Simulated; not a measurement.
# Quasiparticle gap of SnS2/SnS2 (1T multilayer)

Aim: the quasiparticle gap of SnS2/SnS2 (1T multilayer), starting from PBE.

Main program and level: unnamed code; PBE, then G0W0 on it, plane waves, PAW.

### 1. Set-up

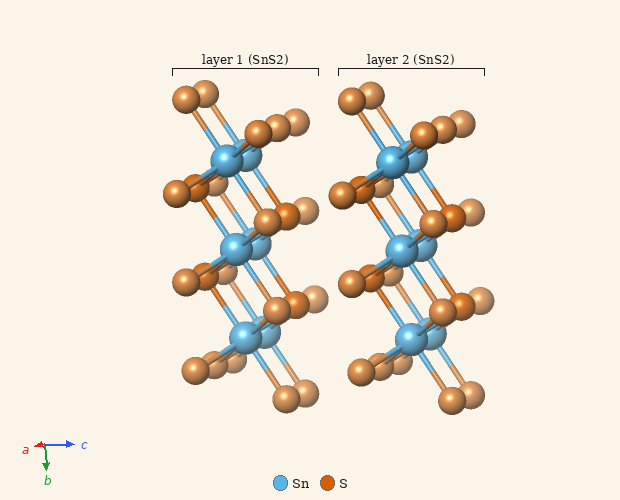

The starting structure, seen from the side, with the c axis across the page (tin blue, sulfur orange). 1×2×1 cells are drawn. Some periodic images of atoms are drawn too.

The cell holds 6 atoms: 2 Sn and 4 S. Its edges and angles: a = 3.700 Å, b = 3.700 Å, c = 44.800 Å, α = 90.0°, β = 90.0°, γ = 120.0°. Regions: layer 1 (SnS2), 3 atoms (1 Sn and 2 S); layer 2 (SnS2), 3 atoms (1 Sn and 2 S). Vacuum lies along c.

As a file:

```cif
data_structure
_symmetry_space_group_name_H-M 'P 1'
_symmetry_Int_Tables_number 1
_cell_length_a 3.7000
_cell_length_b 3.7000
_cell_length_c 44.8000
_cell_angle_alpha 90.000
_cell_angle_beta 90.000
_cell_angle_gamma 120.000
_cell_volume 531.14
loop_
_atom_site_label
_atom_site_type_symbol
_atom_site_fract_x
_atom_site_fract_y
_atom_site_fract_z
_atom_site_occupancy
Sn1 Sn 0.00000 0.00000 0.43415 1
S2 S 0.33333 0.66667 0.46652 1
S3 S 0.66667 0.33333 0.40179 1
Sn4 Sn 0.00000 0.00000 0.56585 1
S5 S 0.33333 0.66667 0.59821 1
S6 S 0.66667 0.33333 0.53348 1
```

The start is a generated structure, not a measured one. At the settings of the band run the largest force is still 0.09 eV/Å. The Coulomb interaction is cut off across the vacuum.

### 2. Relaxation

The structure is relaxed first.

This step: DFT, PBE-D3(BJ), plane waves, PAW; PAW set soft_1.

input.yaml

```yaml
crystal:
  lattice:
    - [3.7, 0.0, 0.0]
    - [-1.85, 3.204293994, 0.0]
    - [0.0, 0.0, 44.8]
  atoms:
    - { symbol: Sn, position: [0.0, 0.0, 0.4341517857] }
    - { symbol: S, position: [0.3333333333, 0.6666666667, 0.4665178572] }
    - { symbol: S, position: [0.6666666667, 0.3333333333, 0.4017857142] }
    - { symbol: Sn, position: [0.0, 0.0, 0.5658482143] }
    - { symbol: S, position: [0.3333333333, 0.6666666667, 0.5982142858] }
    - { symbol: S, position: [0.6666666667, 0.3333333333, 0.5334821428] }
  periodic: [true, true, false]
kpoints:
  mp_grid: { grid: [6, 6, 1] }
hamiltonian:
  xc: pbe
  dispersion: d3bj
  pseudopotentials: { kind: paw, paw: { folder: soft_1 } }
scf:
  occupations: { method: fermi_dirac, width: 0.02 }
relax:
  f_tol: 0.01
  max_steps: 100
  cell: {}
```

Started as:

```console
$ dft run input.yaml --threads 3 --pin off --max-ram 92160MiB --backend cuda --events-out ev --progress --plain --runs-dir out --devices 1 --max-vram 13GiB
```

Numbers of over 12 decimals in the logs are rounded to 6 here.

Output:

```text
GPUs: using 1 of 1 available (devices: 1).
Engine: dft, x86_64-unknown-linux-gnu
Pseudopotentials: kind: paw
Pseudopotential: Sn, paw, valence charge 14, recommended cutoff 420 eV (normal), soft_1/Sn.paw
Pseudopotential: S, paw, valence charge 6, recommended cutoff 420 eV (normal), soft_1/S.paw
Functional definition: PBE
  parameter kappa = 0.804
  parameter beta = 0.066725
  exchange = pbe_x(kappa = kappa, mu = beta*pi^2/3)
  correlation = pbe_c(beta = beta)
device memory: the entry about to start is reckoned to put 4.4 GiB on a device that reports 44.2 GiB free (of which the cap on the GPU budget leaves the run 13.0 GiB)
GPU FFT provider: cuFFT
GPU libraries: cuBLAS 13.8.2, cuFFT 12.4.0, cuSOLVER 12.3.4
Crystal: 6 atoms, lattice volume = 531.144 Å³
Basis set: ecut = 420 eV, 10433 PW (Γ), exchange–correlation on 50×50×600 points (8 copies of the dense FFT grid, shifted against one another)
Bands: 32, of which v1, the nominal top of the filled ones, is band 26 counted from 1 (25 counted from 0)
Symmetry: 12 space group operations
Space group: P-3m1 (ITA 164), of the structure as read, at distance tolerance 8.1e-5 Å
k-points: 7 of 36
Non-local potential: Sn, projectors of the file, l = 0: 2, l = 1: 2, l = 2: 2, l = 3: 1
Non-local potential: S, projectors of the file, l = 0: 2, l = 1: 2, l = 2: 1
PAW form: soft (Blöchl's): semilocal exchange-correlation on the pseudo side does not see the compensation charge
PAW one-centre angular grid: Sn, 590 points (default); XC on 64 Gauss nodes
PAW one-centre angular grid: S, 110 points (default); XC on 64 Gauss nodes
Initial density: superposition of atomic densities (neutral atoms: chi_scale 0, normalization atom)
Initial wavefunctions: pseudopotential atomic-orbital guess
GPU buffer pool allocated for 187500 grid points (all kernels)
GPU transforms: local potential and band sums: pruned to the plane-wave sphere, on 25×25×300
Functional: x = pbe(κ = 0.804, μ = 0.219515), c = pbe(β = 0.066725)
SCF iter   1: F=—  HF=-15661.737911 eV  |F-HF|=—  |Δ(HF+E_count)|=         —  Δρ=2.08e-2  dr2=3.64e0  ethr=3.10e-3  ⟨swp⟩=18.1  Hψ=1931  notcnv=0
preconditioner: auto → Resta (q_TF=auto, 1.852 Å⁻¹)  ε∞=1.6  [insulator: Δε(μ)=2.101 eV  Ē_g=15.133 eV  σ=0.020 eV  W_gap=1.00  n_scr=26 (ndim 8)  ℏωp=11.6 eV  f_vac=0.718  D(μ)=0.00/eV (n_scr^D=0)  ε∞_Penn≈1.6  vacuum switching on, ρ_ref=1.7e-2 e/Å³]
SCF iter   2: F=—  HF=-15660.721591 eV  |F-HF|=—  |Δ(HF+E_count)|=    1.02e0  Δρ=8.63e-3  dr2=3.39e-1  ethr=3.10e-3  ⟨swp⟩=5.0  Hψ=629  notcnv=0  defer=13
SCF iter   3: F=—  HF=-15660.677545 eV  |F-HF|=—  |Δ(HF+E_count)|=   4.40e-2  Δρ=4.14e-3  dr2=6.28e-2  ethr=6.52e-4  ⟨swp⟩=3.9  Hψ=450  notcnv=0  defer=13
SCF iter   4: F=—  HF=-15660.678162 eV  |F-HF|=—  |Δ(HF+E_count)|=   6.17e-4  Δρ=1.00e-3  dr2=5.01e-3  ethr=1.21e-4  ⟨swp⟩=3.4  Hψ=455  notcnv=0  defer=13
SCF iter   5: F=—  HF=-15660.679280 eV  |F-HF|=—  |Δ(HF+E_count)|=   1.12e-3  Δρ=3.70e-4  dr2=5.50e-3  ethr=9.64e-6  ⟨swp⟩=3.4  Hψ=480  notcnv=0  defer=13
SCF iter   6: F=—  HF=-15660.678770 eV  |F-HF|=—  |Δ(HF+E_count)|=   5.10e-4  Δρ=1.55e-4  dr2=6.78e-4  ethr=9.64e-6  ⟨swp⟩=3.0  Hψ=330  notcnv=0  defer=13
SCF iter   7: F=—  HF=-15660.678606 eV  |F-HF|=—  |Δ(HF+E_count)|=   1.63e-4  Δρ=4.47e-5  dr2=3.04e-5  ethr=1.30e-6  ⟨swp⟩=2.1  Hψ=277  notcnv=0  defer=13
SCF iter   8: F=—  HF=-15660.678646 eV  |F-HF|=—  |Δ(HF+E_count)|=   4.02e-5  Δρ=1.23e-5  dr2=2.04e-6  ethr=5.84e-8  ⟨swp⟩=3.4  Hψ=488  notcnv=0  defer=13
SCF iter   9: F=-15660.678647 eV  HF=-15660.678647 eV  |F-HF|=1.15e-8  |Δ(HF+E_count)|=   2.64e-7  Δρ=2.68e-6  dr2=2.95e-8  ethr=1.92e-10  ⟨swp⟩=6.3  Hψ=1387  notcnv=0
SCF 1 converged in 9 iterations: F = -15660.678647 eV  dr2 = 2.95e-8
  greatest PAW one-centre occupation: 0.993 electrons in one spin orbital (limit 2), on the Sn atom at site 3 (counted from 0), in its partial waves of l = 2
relax step   1: F+E_penalty+E_count = -15660.67864666 eV  Δ(F+E_penalty+E_count) = +0.000e0 eV  max|allowed force component| = 2.328e-1 eV/Å  Δτ_max = 0.0000 Å  P = -0.809 N/m  Ω = 531.144 Å³  fix = [c, alpha, beta]  reactions: c +0.000 N/m  (9 SCF iters, dr2 threshold 1.00e-7 eV, accepted)
[...]
relax step   2: F+E_penalty+E_count = -15660.63733896 eV  Δ(F+E_penalty+E_count) = +4.131e-2 eV  max|allowed force component| = 5.492e-1 eV/Å  Δτ_max = 0.1916 Å  P = +0.211 N/m  Ω = 513.877 Å³  energy of the carried Pulay correction = +3.569e-4 eV  fix = [c, alpha, beta]  (8 SCF iters, dr2 threshold 6.00e-7 eV, rejected (line search))
[...]
relax step   3: F+E_penalty+E_count = -15660.69922704 eV  Δ(F+E_penalty+E_count) = -2.058e-2 eV  max|allowed force component| = 1.737e-2 eV/Å  Δτ_max = 0.0531 Å  P = -0.408 N/m  Ω = 524.077 Å³  energy of the carried Pulay correction = +1.447e-4 eV  fix = [c, alpha, beta]  reactions: c -0.000 N/m  (12 SCF iters, accepted)
[...]
relax step   4: F+E_penalty+E_count = -15660.69991310 eV  Δ(F+E_penalty+E_count) = -6.861e-4 eV  max|allowed force component| = 2.118e-2 eV/Å  Δτ_max = 0.0153 Å  P = +0.249 N/m  Ω = 521.155 Å³  energy of the carried Pulay correction = +2.051e-4 eV  fix = [c, alpha, beta]  reactions: c +0.000 N/m  (8 SCF iters, dr2 threshold 1.18e-7 eV, accepted)
[...]
relax step   5: F+E_penalty+E_count = -15660.70010724 eV  Δ(F+E_penalty+E_count) = -1.941e-4 eV  max|allowed force component| = 1.698e-3 eV/Å  Δτ_max = 0.0089 Å  P = -0.012 N/m  Ω = 522.408 Å³  energy of the carried Pulay correction = +1.791e-4 eV  fix = [c, alpha, beta]  reactions: c -0.000 N/m  (6 SCF iters, dr2 threshold 4.40e-8 eV, accepted)
[...]
relax step   6: F+E_penalty+E_count = -15660.69993728 eV  Δ(F+E_penalty+E_count) = +1.700e-4 eV  max|allowed force component| = 1.693e-3 eV/Å  Δτ_max = 0.0000 Å  P = -0.013 N/m  Ω = 522.408 Å³  fix = [c, alpha, beta]  reactions: c -0.000 N/m  stress off target by 1.27e-2 N/m on what of the cell is left free  SCF on the basis re-selected at this cell (its energy is not comparable with the rows above)  (7 SCF iters)
basis re-selected at this cell: Δ(F+E_penalty+E_count) = +1.700e-4 eV, ΔP = -0.001 N/m vs the last step (what re-selecting the basis moved, of the pressure what is left beyond the Pulay correction that the steps carried, after the strain that the cell walked since its last selection, with what the two solves' SCF thresholds leave and, on support functions, any second-order correction that the steps lacked; it is no m [...]
SCF converged after 7 iterations
Free energy (F): -15660.699937 eV
Harris-Foulkes:  -15660.699937 eV  (|F-HF|=1.86e-10)
Internal energy: -15660.699937 eV  (E = F + TS)
E sigma→0 (E₀):  -15660.699937 eV
Fermi energy:    -5.971487 eV
--- Per-component energies (eV) ---
  E_band       = -918.569701
  E_kinetic    = 757.797231
  E_local      = -163006.357919  (includes V_loc(G=0)·N_el)
  E_nonlocal   = 428.751049
  E_hartree    = 81041.120894
  E_xc         = -604.570785
  E_vxc        = -488.045485  (∫ρ·V_xc dr)
  E_paw        = -11178.214809  (= ΣΔE_a)
  E_vpaw       = -692.956999  (= ΣTr[D̂ρ^β])
  E_aug_tail   = 0.000588  (compensation charges beyond the density's cutoff)
  E_ewald      = 76902.440617
  E_disp       = -1.666803  (pairwise vdW)
  E_smearing   = -0.000000  (= −TS)
  E_closure    = 0.000000  (closes the sum)
  Σ components = -15660.699937   (vs F -15660.699937, Δ=0.00e0)
--- Forces (eV/Å), atoms counted from 1 ---
  atom   1  Sn    -0.00000000    -0.00000000     0.00145732
  atom   2  S      0.00000000    -0.00000000    -0.00169344
  atom   3  S      0.00000000     0.00000000    -0.00169014
  atom   4  Sn     0.00000000     0.00000000    -0.00145732
  atom   5  S      0.00000000    -0.00000000     0.00169014
  atom   6  S      0.00000000     0.00000000     0.00169344
  max |Σ_I F_I| component: 3.61e-17 eV/Å
--- 2D stress c σ (N/m, compression-positive) ---
       -0.012661      -0.000000      -0.000000
       -0.000000      -0.012661      -0.000000
       -0.000000      -0.000000      -0.000000
  P = ½ c Tr σ = -0.0127 N/m
--- Band table (eV; the first three rows and the last of 7) ---
  k-point 0: bands = [... 22 lower, -6.9276, -6.9276, -6.8513, -6.8513, -4.5600, -3.9086, -2.9591, -2.9228, ... 2 higher]
  k-point 1: bands = [... 22 lower, -7.6883, -6.9202, -6.8654, -6.7395, -3.9406, -3.7450, -2.1458, -1.9347, ... 2 higher]
  k-point 2: bands = [... 22 lower, -7.4796, -7.0595, -7.0506, -6.8640, -4.8181, -4.5408, -1.9033, -1.7706, ... 2 higher]
  k-point 6: bands = [... 22 lower, -7.7313, -7.7313, -7.1411, -7.1411, -4.4157, -3.8543, -0.9772, -0.9772, ... 2 higher]
--- Relaxed structure (5 steps of the walk, 4 accepted, 1 SCFs on fresh bases) ---
  F+E_penalty+E_count = -15660.69993728 eV   max|allowed force component| = 1.693e-3 eV/Å   (the final SCF, on the basis selected at the relaxed cell)
  cell:  # Å, volume = 522.4084 Å³
    - [3.669448, 0.0, 0]
    - [-1.834724, 3.177835, 0]
    - [0, 0, 44.8]
  atoms:
    - { symbol: Sn, position: [0, 0, 0.435221] }
    - { symbol: S, position: [0.333333, 0.666667, 0.468232] }
    - { symbol: S, position: [0.666667, 0.333333, 0.402159] }
    - { symbol: Sn, position: [0, 0, 0.564779] }
    - { symbol: S, position: [0.333333, 0.666667, 0.597841] }
    - { symbol: S, position: [0.666667, 0.333333, 0.531768] }
```

Wall time 26 s (1 × NVIDIA H100 80GB HBM3 (shared by 6 runs) with 3 threads of AMD EPYC 7R13 (Zen 3), shared host); peak memory 1 GiB; 47 s of CPU time.

The steps of the relaxation:

| step | energy less that of the first step (eV) | largest force component (eV/Å) | volume (Å³) |
| --- | --- | --- | --- |
| 1 | 0.0000 | 0.2328 | 531.14 |
| 2 | 0.0413 | 0.5492 | 513.88 |
| 3 | -0.0206 | 0.0174 | 524.08 |
| 4 | -0.0213 | 0.0212 | 521.15 |
| 5 | -0.0215 | 0.0017 | 522.41 |
| 6* | -0.0213 | 0.0017 | 522.41 |

Relaxation steps marked * repeat the geometry before them on a plane-wave basis chosen anew for their cell, so energy and pressure can jump there. Relaxation step 2 was tried and not accepted.

The run keeps the 12 symmetry operations that it works with, so distortions that break them were not tested.

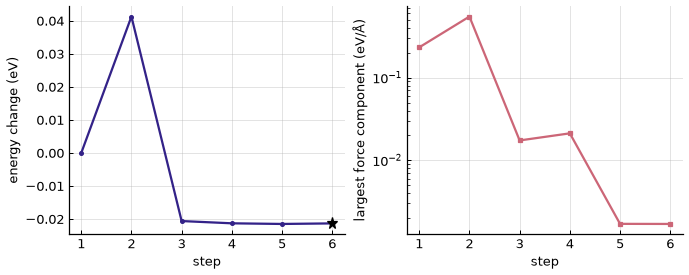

Energy and largest force along the relaxation. Stars mark steps on a basis chosen anew.

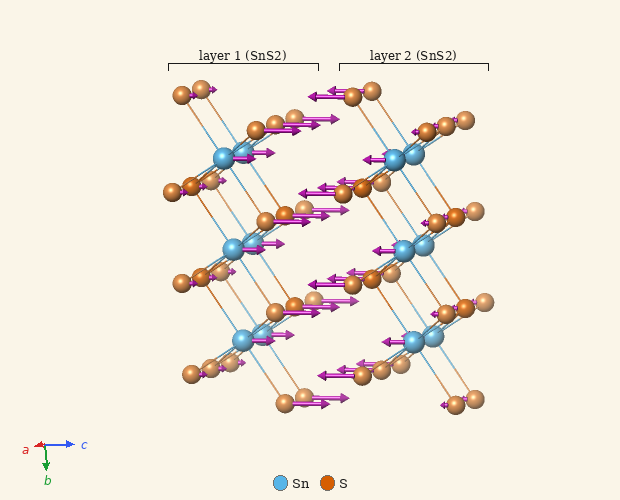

Displacements in the relaxation, exaggerated, measured against the changing cell; the longest in the cell stands for 0.08 Å. 1×2×1 cells are drawn. Some periodic images of atoms are drawn too.

| cell as run | before | after | change |
| --- | --- | --- | --- |
| a (Å) | 3.700 | 3.669 | -0.8 % |
| b (Å) | 3.700 | 3.669 | -0.8 % |

The atoms that moved most (Å, along periodic axes as changes of fractional coordinates times the final cell, across vacuum about the mean position):

| atom | dx | dy | dz | length |
| --- | --- | --- | --- | --- |
| S6 | 0.000 | 0.000 | -0.077 | 0.077 |
| S2 | 0.000 | 0.000 | 0.077 | 0.077 |
| Sn4 | 0.000 | 0.000 | -0.048 | 0.048 |
| Sn1 | 0.000 | 0.000 | 0.048 | 0.048 |
| S3 | 0.000 | 0.000 | 0.017 | 0.017 |
| S5 | 0.000 | 0.000 | -0.017 | 0.017 |

Final coordinates:

```xyz
6
Lattice="3.6694 0.0000 0.0000 -1.8347 3.1778 0.0000 0.0000 0.0000 44.8000" Properties=species:S:1:pos:R:3
Sn    0.0000    0.0000   19.4979
S     0.0000    2.1186   20.9768
S     1.8347    1.0593   18.0167
Sn    0.0000    0.0000   25.3021
S     0.0000    2.1186   26.7833
S     1.8347    1.0593   23.8232
```

The program's warnings for this run: band table not solved further.

### 3. The PBE band structure

Levels along a band path and on the mesh show where this functional puts the band edges.

This step: DFT, PBE, plane waves, PAW; PAW set soft_1.

The cell differs from the one that the last finished run ended in (c 44.800 → 40.700 Å).

input.yaml

```yaml
crystal:
  lattice:
    - [3.6694479733, 0.0, 0.0]
    - [-1.8347239866, 3.1778351627, 0.0]
    - [0.0, 0.0, 40.7]
  atoms:
    - { symbol: Sn, position: [0.0, 0.0, 0.4286956786] }
    - { symbol: S, position: [0.3333333333, 0.6666666667, 0.4650319667] }
    - { symbol: S, position: [0.6666666667, 0.3333333333, 0.3923029132] }
    - { symbol: Sn, position: [0.0, 0.0, 0.5713043214] }
    - { symbol: S, position: [0.3333333333, 0.6666666667, 0.6076970868] }
    - { symbol: S, position: [0.6666666667, 0.3333333333, 0.5349680333] }
  periodic: [true, true, false]
kpoints:
  mp_grid: { grid: [6, 6, 1] }
  band_path:
    path:
      - [0, 0, 0]
      - [0.5, 0, 0]
      - [0.3333333333333, 0.3333333333333, 0]
      - [0, 0, 0]
    npoints: 10
hamiltonian:
  xc: pbe
  pseudopotentials: { kind: paw, paw: { folder: soft_1 } }
scf:
  occupations: { method: fermi_dirac, width: 0.02 }
  n_extra_bands: 6
output:
  eigenvalues: true
  forces: true
  stress: true
  write_density: true
  write_potential: true
  elf: true
  volumetric_format: npy
```

Output:

```text
[...]
GPUs: using 1 of 1 available (devices: 1).
[...]
GPU FFT provider: cuFFT
GPU libraries: cuBLAS 13.8.2, cuFFT 12.4.0, cuSOLVER 12.3.4
Crystal: 6 atoms, lattice volume = 474.599 Å³
Basis set: ecut = 420 eV, 9221 PW (Γ), exchange–correlation on 50×50×576 points (8 copies of the dense FFT grid, shifted against one another)
Bands: 32, of which v1, the nominal top of the filled ones, is band 26 counted from 1 (25 counted from 0)
Symmetry: 12 space group operations
[...]
k-points: 7 of 36
[...]
GPU buffer pool allocated for 180000 grid points (all kernels)
[...]
SCF iter   1: F=—  HF=-15660.062102 eV  |F-HF|=—  |Δ(HF+E_count)|=         —  Δρ=2.18e-2  dr2=3.57e0  ethr=3.10e-3  ⟨swp⟩=18.1  Hψ=1928  notcnv=0
[...]
SCF iter  11: F=-15659.033128 eV  HF=-15659.033128 eV  |F-HF|=1.18e-8  |Δ(HF+E_count)|=   1.23e-7  Δρ=1.55e-6  dr2=1.51e-8  ethr=1.92e-10  ⟨swp⟩=28.9  Hψ=3094  notcnv=0
SCF 1 converged in 11 iterations: F = -15659.033128 eV  dr2 = 1.51e-8
[...]
NSCF: frozen V_eff on 31 k-points
SCF converged after 11 iterations
Free energy (F): -15659.033128 eV
[...]
Internal energy: -15659.033128 eV  (E = F + TS)
E sigma→0 (E₀):  -15659.033128 eV
Fermi energy:    -5.971483 eV
[...]
--- Forces (eV/Å), atoms counted from 1 ---
  atom   1  Sn    -0.00000000     0.00000000    -0.06693036
  atom   2  S     -0.00000000     0.00000000    -0.02512756
  atom   3  S      0.00000000    -0.00000000    -0.08854441
  atom   4  Sn     0.00000000    -0.00000000     0.06693036
  atom   5  S     -0.00000000     0.00000000     0.08854441
  atom   6  S      0.00000000    -0.00000000     0.02512756
  max |Σ_I F_I| component: 3.56e-17 eV/Å
--- 2D stress c σ (N/m, compression-positive) ---
        2.416338      -0.000000       0.000000
       -0.000000       2.416338       0.000000
        0.000000       0.000000       0.000000
  P = ½ c Tr σ = 2.4163 N/m
--- Band table (eV; the first three rows and the last of 7) ---
  k-point 0: bands = [... 22 lower, -6.9276, -6.9276, -6.8513, -6.8513, -4.5600, -3.9085, -2.9592, -2.9228, ... 2 higher]
  k-point 1: bands = [... 22 lower, -7.6883, -6.9201, -6.8653, -6.7394, -3.9406, -3.7450, -2.1458, -1.9347, ... 2 higher]
  k-point 2: bands = [... 22 lower, -7.4796, -7.0595, -7.0505, -6.8640, -4.8181, -4.5408, -1.9033, -1.7706, ... 2 higher]
  k-point 6: bands = [... 22 lower, -7.7313, -7.7313, -7.1411, -7.1411, -4.4157, -3.8543, -0.9773, -0.9773, ... 2 higher]
```

Wall time 9 s (1 × NVIDIA H100 80GB HBM3 (shared by 6 runs) with 3 threads); peak memory 1.1 GiB; 16 s of CPU time.

In the SCF lines HF is the Harris–Foulkes energy and dr2 the Hartree energy of the density residual, in eV; the loop may stop once dr2 is under the threshold and the program's other checks hold. Hψ counts applications of the Hamiltonian.

This step gave:

- filled bands: 26
- gap: 1.519 eV
- valence top at: k = (0.150, 0.000, 0.000)
- conduction bottom at: M
- least direct gap: 1.734 eV
- cell height: 40.70 Å
- thickness between outer atoms: 8.767 Å
- ionisation potential (top face): 6.739 eV
- electron affinity (top face): 5.220 eV

Over mesh and path the gap is 1.519 eV, from k = (0.150, 0.000, 0.000) to k = (0.500, 0.000, 0.000). The least direct gap found is 1.734 eV, at k = (0.500, 0.000, 0.000).

Electronic bands along the path, in eV, zero at the top of the highest nominally filled band:

| point | band 23 | band 24 | band 25 | band 26 | band 27 | band 28 | band 29 | band 30 |
| --- | --- | --- | --- | --- | --- | --- | --- | --- |
| Γ | -0.19 | -0.19 | -0.11 | -0.11 | 2.18 | 2.83 | 3.78 | 3.82 |
| M | -0.70 | -0.50 | -0.42 | -0.21 | 1.52 | 1.67 | 4.65 | 4.77 |
| K | -0.99 | -0.99 | -0.40 | -0.40 | 2.32 | 2.88 | 5.76 | 5.76 |
| Γ | -0.19 | -0.19 | -0.11 | -0.11 | 2.18 | 2.83 | 3.78 | 3.82 |

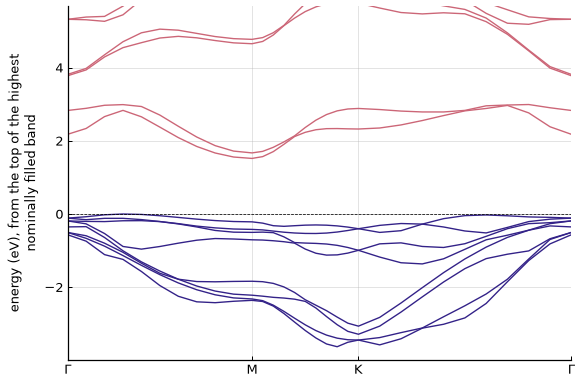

Electronic bands along the path; lines of filled and empty bands in two colours.

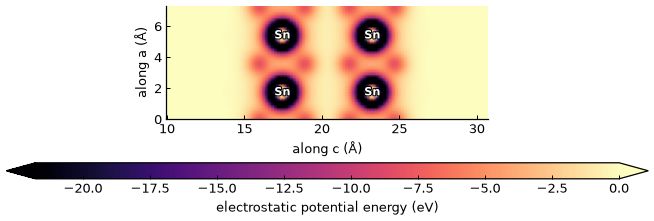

Electrostatic potential energy in the ca plane at fractional y = 0.000, with atoms of Sn within 0.2 Å of it. With pseudopotentials it is smooth inside the atoms' cores, unlike the true potential. The map starts off the cell's origin, so that atoms lie inside it. The far vacuum is left out of the map.

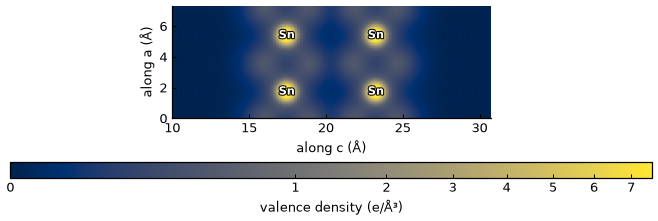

Valence density in the ca plane at fractional y = 0.000, with atoms of Sn within 0.2 Å of it. It is the smooth field of the valence electrons, not physical close to the nuclei. The map starts off the cell's origin, so that atoms lie inside it. The colour scale is stretched toward low values. The far vacuum is left out of the map.

(Part 1 of 2 ends here.)

[Paths, hosts, dates, memory and timing lines, banners, echoed tables and standing remarks are left out of the program output.]

[Logs are printed without paths, hosts, clocks, repeated set-up lines and the standing remarks that a program may print on its own settings, such as how far it seeks lower states.]

[Runs of the session that timed out or met a known fault of the program may be left out.]

[Cells called generated may have been cut or substituted from an entry of the Crystallography Open Database or the Materials Project.]

[Hosts, paths, dates, database ids (printed as entryN), source tags and the programs' standing remarks are cut or masked in the printed files.]
